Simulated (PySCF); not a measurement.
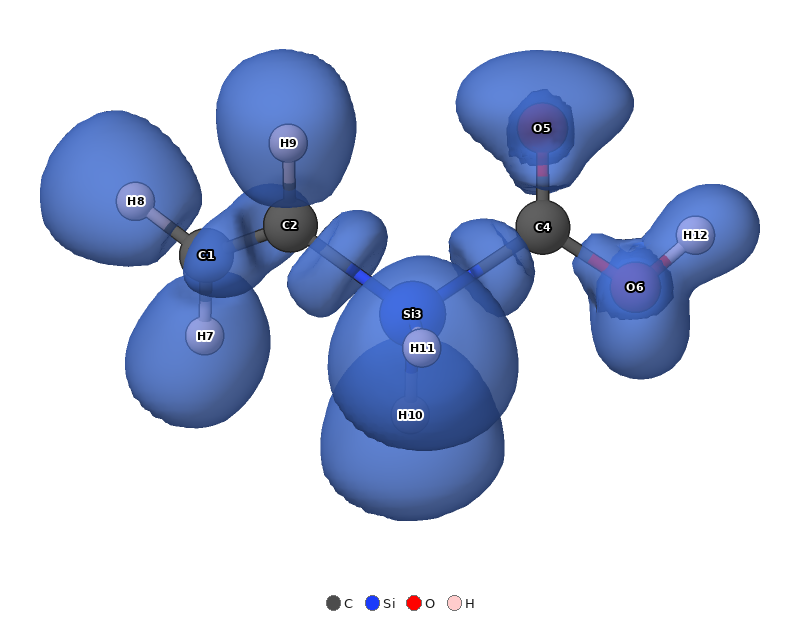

Figure 1: C3H6O2Si (SMILES C=C[SiH2]C(=O)O). Isosurface of the ELF at 0.75 (blue), seen across its widest extent. Core shells and regions of very low density are left out.

Geometry: PBE0-D3(BJ)/def2-SVP.

Level of theory: PySCF 2.14.0, CAM-B3LYP/def2-SVPD, SCF density, gas phase.

```xyz
12

C     2.4005   -0.0836   -0.7766
C     1.4206   -0.4842    0.0414
Si    0.0422    0.6303    0.6055
C    -1.6225   -0.2782    0.2467
O    -1.7037   -1.4594    0.0261
O    -2.6990    0.5203    0.2996
H     2.4500    0.9398   -1.1660
H     3.1998   -0.7600   -1.0995
H     1.4154   -1.5253    0.3882
H     0.0896    1.9380   -0.1113
H     0.0630    0.8684    2.0812
H    -3.4749   -0.0444    0.1335
```

Q: Where are the electrons localised?

A: At this value the surface marks out one region between bonded C–C atoms (shared pairs), two regions between bonded C–Si atoms (shared pairs), five regions around hydrogen nuclei, one region on O in which the atom's valence shell and bonds are merged and one joined region spread over several atoms (H, O), in which their bonds and any lone pairs are merged.

Values along some short contacts:
C–O (1.20 Å): the ELF peaks at about 0.90 between the atoms: a multiple bond. C–C (1.34 Å): the ELF peaks at about 0.95 between the atoms (a multiple bond).

Run time: the TDDFT CAM-B3LYP/def2-SVPD run behind this (12 atoms in its input) took 22 s (wall time) on one thread (processor not recorded).
